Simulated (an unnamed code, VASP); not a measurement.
# SnO in two plane-wave programs

One calculation is typed for both programs; each brings its own data sets and cutoff. How far apart do they land? The cell is generated by rule, not measured, and may not be a known phase. The cell is taken from a series of runs on this material, whose earlier steps may have relaxed or scaled it; both programs get it as it stands.

Calculated with the unnamed code; plane waves, with VASP 6.6.1 beside it; zone-centre phonons at PBEsol.

The structure was built from a prototype and need not be the compound's stable phase.

## Step 1: Starting point

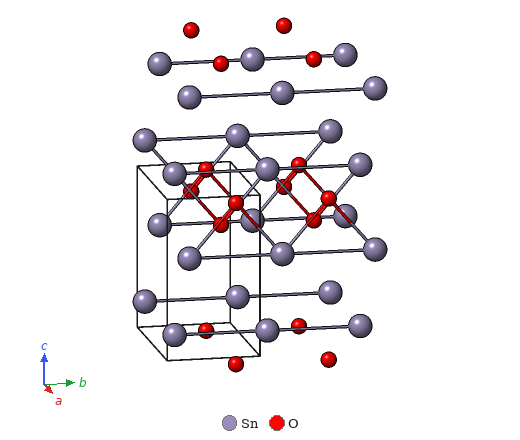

The cell as given, slightly off an axis (tin purple, oxygen red). 2×2×2 cells are drawn. Bonds to atoms that aren't drawn are left out. Some periodic images of atoms are drawn too.

## Step 2: VASP: zone-centre phonons, PBEsol

Second derivatives magnify differences that forces hide, and they need a tight electronic threshold.

Lines of VASP's logs that name or quote its potential files are left out.

Contents of INCAR:

```
SYSTEM = SnO
PREC = Accurate
ENCUT = 600
EDIFF = 1E-08
NELM = 120
ISMEAR = 1
SIGMA = 0.15
LREAL = .FALSE.
ALGO = Normal
GGA = PS
NBANDS = 26
LORBIT = 11
LWAVE = .FALSE.
LCHARG = .FALSE.
ISIF = 2
IBRION = 8
LASPH = .TRUE.
GGA_COMPAT = .FALSE.
KPAR = 2
```

Contents of POSCAR:

```
SnO
1.0
    4.4982214289      0.0000000000      0.0000000000
    0.0000000000      2.9218142890      0.0000000000
    0.0000000000      0.0000000000      5.1080598994
Sn O
2 2
Direct
    0.7500000000      0.0000000000      0.7889424651
    0.2500000000      0.0000000000      0.2110575349
    0.7500000000      0.5000000000      0.1197014433
    0.2500000000      0.5000000000      0.8802985567
```

Contents of KPOINTS:

```
Automatic mesh
0
Gamma
8 12 8
0 0 0
```

The projector-augmented-wave data sets are Sn_d and O (PBE family, release 64).

Launch:

```bash
$ mpirun -np 2 vasp_std
```

Numbers of over 12 decimals in the logs are rounded to 6 here.

What it wrote:

```text
[banner, memory and clock lines left out]
running    2 mpi-ranks, on    1 nodes
 distrk:  each k-point on    1 cores,    2 groups
 distr:  one band on    1 cores,    1 groups

 POSCAR found type information on POSCAR SnO
 POSCAR found :  2 types and       4 ions
|                                                                             |
|               ----> ADVICE to this user running VASP <----                  |
|                                                                             |
|     You enforced a specific xc type in the INCAR file but a different       |
|     [... a line on the potential file left out ...]
|     I HOPE YOU KNOW WHAT YOU ARE DOING!                                     |
|                                                                             |

 LDA part: xc-table for (Slater+PW92), standard interpolation
 POSCAR, INCAR and KPOINTS ok, starting setup
 FFT: planning ... GRIDC
 FFT: planning ... GRID_SOFT
 FFT: planning ... GRID
 WAVECAR not read
 entering main loop
       N       E                     dE             d eps       ncg     rms          rms(c)
DAV:   1     0.438194338328E+03    0.43819E+03   -0.22387E+04  9244   0.261E+03
DAV:   2     0.415644718655E+02   -0.39663E+03   -0.38462E+03  9676   0.582E+02
DAV:   3    -0.222033921013E+02   -0.63768E+02   -0.62266E+02 10810   0.198E+02
DAV:   4    -0.252639013086E+02   -0.30605E+01   -0.30447E+01 10224   0.459E+01
DAV:   5    -0.253378891692E+02   -0.73988E-01   -0.73942E-01 10386   0.760E+00    0.107E+01
DAV:   6    -0.221743732069E+02    0.31635E+01   -0.20796E+01 14580   0.533E+01    0.589E+00
DAV:   7    -0.219461022202E+02    0.22827E+00   -0.26509E+00 10876   0.103E+01    0.232E+00
DAV:   8    -0.219028045334E+02    0.43298E-01   -0.35087E-01  9816   0.394E+00    0.667E-01
DAV:   9    -0.218925298674E+02    0.10275E-01   -0.36134E-02 15010   0.177E+00    0.205E-01
DAV:  10    -0.218931830358E+02   -0.65317E-03   -0.62965E-03 11618   0.812E-01    0.105E-01
DAV:  11    -0.218930476672E+02    0.13537E-03   -0.14085E-03 13636   0.287E-01    0.282E-02
DAV:  12    -0.218930435954E+02    0.40718E-05   -0.12830E-04  9720   0.878E-02    0.164E-02
DAV:  13    -0.218930424626E+02    0.11328E-05   -0.18680E-05  9936   0.303E-02    0.373E-03
DAV:  14    -0.218930422571E+02    0.20548E-06   -0.79583E-07 12936   0.760E-03    0.104E-03
DAV:  15    -0.218930422792E+02   -0.22139E-07   -0.10555E-07  8576   0.234E-03    0.236E-04
DAV:  16    -0.218930422459E+02    0.33298E-07   -0.30142E-09  4906   0.602E-04    0.115E-04
DAV:  17    -0.218930422478E+02   -0.18845E-08   -0.11229E-09  4834   0.372E-04
   1 F= -.21893042E+02 E0= -.21893103E+02  d E =0.182347E-03
 Linear response reoptimize wavefunctions to high precision
DAV:   1    -0.218930422443E+02    0.34579E-08   -0.57652E-10  4862   0.285E-04
DAV:   2    -0.218930422443E+02   -0.54570E-11   -0.20107E-10  4772   0.147E-04
 Linear response DOF=           6
 Linear response progress:
  Degree of freedom:   1/  6
       N       E                     dE             d eps       ncg     rms          rms(c)
RMM:   1    -0.216989590679E+00   -0.21699E+00    0.91518E-01 15538   0.122E+01
RMM:   2    -0.223845559211E+00   -0.68560E-02   -0.18568E-02 21858   0.994E-01    0.605E-02
RMM:   3    -0.223840041893E+00    0.55173E-05   -0.14069E-03 22374   0.251E-01    0.274E-02
RMM:   4    -0.223623192531E+00    0.21685E-03   -0.15970E-04 23511   0.721E-02    0.128E-02
RMM:   5    -0.223558119185E+00    0.65073E-04   -0.76324E-05 23716   0.232E-02    0.544E-03
RMM:   6    -0.223546311340E+00    0.11808E-04   -0.31744E-05 24117   0.789E-03    0.217E-03
RMM:   7    -0.223552080400E+00   -0.57691E-05   -0.18380E-05 24044   0.273E-03    0.415E-04
RMM:   8    -0.223551090133E+00    0.99027E-06   -0.37258E-06 23825   0.113E-03    0.105E-04
RMM:   9    -0.223551238647E+00   -0.14851E-06   -0.29254E-06 24199   0.473E-04    0.363E-05
RMM:  10    -0.223551617005E+00   -0.37836E-06   -0.16963E-06 24820   0.221E-04    0.132E-05
RMM:  11    -0.223551690475E+00   -0.73470E-07   -0.10719E-06 25197   0.127E-04    0.526E-06
RMM:  12    -0.223551650609E+00    0.39866E-07   -0.87852E-07 24989   0.823E-05    0.315E-06
RMM:  13    -0.223551605376E+00    0.45232E-07   -0.38321E-07 24741   0.595E-05    0.119E-06
RMM:  14    -0.223551598927E+00    0.64489E-08   -0.22334E-07 23536   0.450E-05    0.130E-06
RMM:  15    -0.223551597572E+00    0.13552E-08   -0.21201E-07 17081   0.357E-05    0.116E-06
RMM:  16    -0.223551593220E+00    0.43518E-08   -0.16126E-07 14521   0.302E-05    0.189E-06
RMM:  17    -0.223551593054E+00    0.16601E-09   -0.10420E-07 18483   0.269E-05    0.429E-07
RMM:  18    -0.223551591913E+00    0.11410E-08   -0.10212E-07 13404   0.239E-05    0.463E-07
RMM:  19    -0.223551591488E+00    0.42554E-09   -0.73773E-08 12718   0.222E-05    0.486E-07
 first order change of Fermi-energy   0.72644E-04
 force on displaced ion       1 direction 1 :  -0.962   0.000   0.001
 Linear response progress:
  Degree of freedom:   2/  6
       N       E                     dE             d eps       ncg     rms          rms(c)
RMM:   1    -0.201984477501E+00   -0.20198E+00    0.60125E-01 16911   0.104E+01
RMM:   2    -0.206885041525E+00   -0.49006E-02   -0.16041E-02 22851   0.918E-01    0.665E-02
RMM:   3    -0.206601429223E+00    0.28361E-03   -0.10514E-03 23486   0.232E-01    0.346E-02
[...]
RMM:  16    -0.206147398990E+00   -0.48431E-08   -0.10320E-08 22024   0.426E-05    0.232E-07
 first order change of Fermi-energy   0.31746E-04
 force on displaced ion       1 direction 2 :   0.000   0.932   0.002
 Linear response progress:
  Degree of freedom:   3/  6
       N       E                     dE             d eps       ncg     rms          rms(c)
RMM:   1    -0.221431637501E+00   -0.22143E+00    0.90040E-01 11744   0.119E+01
RMM:   2    -0.227951156410E+00   -0.65195E-02   -0.18873E-02 15994   0.109E+00    0.105E-01
RMM:   3    -0.227548759644E+00    0.40240E-03   -0.14925E-03 15617   0.295E-01    0.542E-02
RMM:   4    -0.227097939774E+00    0.45082E-03   -0.31213E-04 16552   0.125E-01    0.210E-02
RMM:   5    -0.227063145613E+00    0.34794E-04   -0.14514E-04 17173   0.394E-02    0.113E-02
RMM:   6    -0.227048821426E+00    0.14324E-04    0.42931E-05 16767   0.133E-02    0.456E-03
RMM:   7    -0.227063232366E+00   -0.14411E-04    0.72903E-06 17278   0.611E-03    0.218E-03
RMM:   8    -0.227067809499E+00   -0.45771E-05    0.58386E-06 17483   0.234E-03    0.140E-03
RMM:   9    -0.227073687353E+00   -0.58779E-05    0.11165E-06 15934   0.144E-03    0.878E-05
RMM:  10    -0.227073383713E+00    0.30364E-06    0.10844E-07 17749   0.569E-04    0.102E-04
RMM:  11    -0.227073687835E+00   -0.30412E-06   -0.33149E-07 18029   0.227E-04    0.457E-05
RMM:  12    -0.227073943201E+00   -0.25537E-06   -0.54445E-07 18277   0.102E-04    0.542E-06
RMM:  13    -0.227073932797E+00    0.10404E-07   -0.28737E-07 18399   0.536E-05    0.355E-06
RMM:  14    -0.227073953461E+00   -0.20663E-07   -0.21853E-07 17664   0.346E-05    0.162E-06
RMM:  15    -0.227073942358E+00    0.11103E-07   -0.15916E-07 18508   0.253E-05    0.558E-07
RMM:  16    -0.227073941787E+00    0.57051E-09   -0.14148E-07 15241   0.208E-05    0.465E-07
RMM:  17    -0.227073942483E+00   -0.69531E-09   -0.12828E-07 13537   0.189E-05    0.218E-07
RMM:  18    -0.227073938655E+00    0.38274E-08   -0.97495E-08  9705   0.179E-05    0.269E-07
 first order change of Fermi-energy   0.11940E+01
 force on displaced ion       1 direction 3 :   0.000   0.000 -11.124
 Linear response progress:
  Degree of freedom:   4/  6
       N       E                     dE             d eps       ncg     rms          rms(c)
RMM:   1    -0.378181138936E+00   -0.37818E+00    0.30834E-01 23757   0.288E+00
RMM:   2    -0.370980938897E+00    0.72002E-02   -0.90237E-03 19446   0.582E-01    0.101E-01
RMM:   3    -0.371893515369E+00   -0.91258E-03   -0.55794E-04 21219   0.151E-01    0.581E-02
RMM:   4    -0.372925803275E+00   -0.10323E-02   -0.20958E-04 21226   0.846E-02    0.134E-02
RMM:   5    -0.373012091972E+00   -0.86289E-04   -0.61977E-06 22131   0.223E-02    0.377E-03
RMM:   6    -0.372997100847E+00    0.14991E-04   -0.13977E-06 22576   0.596E-03    0.161E-03
RMM:   7    -0.372992763854E+00    0.43370E-05   -0.20543E-07 22506   0.206E-03    0.310E-04
RMM:   8    -0.372993522584E+00   -0.75873E-06   -0.43557E-08 22695   0.675E-04    0.170E-04
RMM:   9    -0.372993782626E+00   -0.26004E-06    0.47398E-08 22913   0.266E-04    0.447E-05
RMM:  10    -0.372993648593E+00    0.13403E-06   -0.11616E-08 23795   0.990E-05    0.138E-05
RMM:  11    -0.372993565554E+00    0.83040E-07    0.90466E-09 23692   0.429E-05    0.674E-06
RMM:  12    -0.372993541447E+00    0.24107E-07    0.74383E-09 23646   0.257E-05    0.134E-06
RMM:  13    -0.372993539717E+00    0.17294E-08    0.25358E-09 21396   0.189E-05    0.447E-07
 first order change of Fermi-energy   0.39764E-04
 force on displaced ion       3 direction 1 :  -3.878   0.000   0.009
 Linear response progress:
  Degree of freedom:   5/  6
       N       E                     dE             d eps       ncg     rms          rms(c)
RMM:   1    -0.361058274130E+00   -0.36106E+00    0.31061E-01 25121   0.304E+00
RMM:   2    -0.353656252608E+00    0.74020E-02   -0.10197E-02 20167   0.742E-01    0.121E-01
RMM:   3    -0.354921478677E+00   -0.12652E-02   -0.82603E-04 22640   0.196E-01    0.675E-02
RMM:   4    -0.356248616806E+00   -0.13271E-02   -0.33104E-04 22192   0.112E-01    0.136E-02
RMM:   5    -0.356191449870E+00    0.57167E-04   -0.14690E-05 23352   0.265E-02    0.270E-03
RMM:   6    -0.356149496001E+00    0.41954E-04   -0.14957E-06 23720   0.721E-03    0.134E-03
RMM:   7    -0.356148444135E+00    0.10519E-05   -0.31035E-07 23798   0.241E-03    0.827E-04
RMM:   8    -0.356146515740E+00    0.19284E-05   -0.55761E-08 23886   0.111E-03    0.113E-04
RMM:   9    -0.356145797570E+00    0.71817E-06   -0.45103E-09 24096   0.314E-04    0.687E-05
RMM:  10    -0.356145899954E+00   -0.10238E-06    0.15118E-08 24817   0.114E-04    0.373E-05
RMM:  11    -0.356146049700E+00   -0.14975E-06    0.13344E-08 24474   0.606E-05    0.644E-06
RMM:  12    -0.356146039520E+00    0.10180E-07    0.45210E-09 25468   0.307E-05    0.189E-06
RMM:  13    -0.356146040744E+00   -0.12238E-08   -0.24086E-08 22071   0.224E-05    0.554E-07
 first order change of Fermi-energy   0.15261E-03
 force on displaced ion       3 direction 2 :   0.000   1.506  -0.001
 Linear response progress:
  Degree of freedom:   6/  6
       N       E                     dE             d eps       ncg     rms          rms(c)
RMM:   1    -0.381839166012E+00   -0.38184E+00    0.35301E-01 17569   0.325E+00
RMM:   2    -0.371085912316E+00    0.10753E-01   -0.10590E-02 14302   0.821E-01    0.135E-01
RMM:   3    -0.372222226768E+00   -0.11363E-02   -0.14500E-03 15406   0.247E-01    0.667E-02
RMM:   4    -0.372842774784E+00   -0.62055E-03   -0.28780E-04 14891   0.104E-01    0.341E-02
RMM:   5    -0.373216169185E+00   -0.37339E-03   -0.56209E-05 16086   0.500E-02    0.102E-02
RMM:   6    -0.373237061596E+00   -0.20892E-04   -0.12580E-05 15312   0.169E-02    0.352E-03
RMM:   7    -0.373232175713E+00    0.48859E-05   -0.27900E-06 16575   0.672E-03    0.185E-03
RMM:   8    -0.373223808963E+00    0.83668E-05   -0.63106E-07 14874   0.278E-03    0.682E-04
RMM:   9    -0.373221781338E+00    0.20276E-05    0.39176E-07 15645   0.131E-03    0.147E-04
RMM:  10    -0.373222545673E+00   -0.76433E-06    0.37826E-07 16274   0.465E-04    0.581E-05
RMM:  11    -0.373222386391E+00    0.15928E-06    0.26861E-08 16950   0.174E-04    0.228E-05
RMM:  12    -0.373222417113E+00   -0.30722E-07    0.10002E-07 17118   0.691E-05    0.484E-06
RMM:  13    -0.373222415243E+00    0.18700E-08    0.36958E-08 16776   0.367E-05    0.123E-06
 first order change of Fermi-energy  -0.85088E+00
 force on displaced ion       3 direction 3 :   0.000   0.000  -7.458
 Linear response finished
```

(Part 1 of 2 ends here.)

[Lines on the potential files, build, host, timing and source positions are cut from VASP's logs without a mark.]

[Logs are printed without paths, hosts, clocks, repeated set-up lines and the standing remarks that a program may print on its own settings, such as how far it seeks lower states.]

[Hosts, paths, dates, database ids (printed as entryN), source tags and the programs' standing remarks are cut or masked in the printed files.]
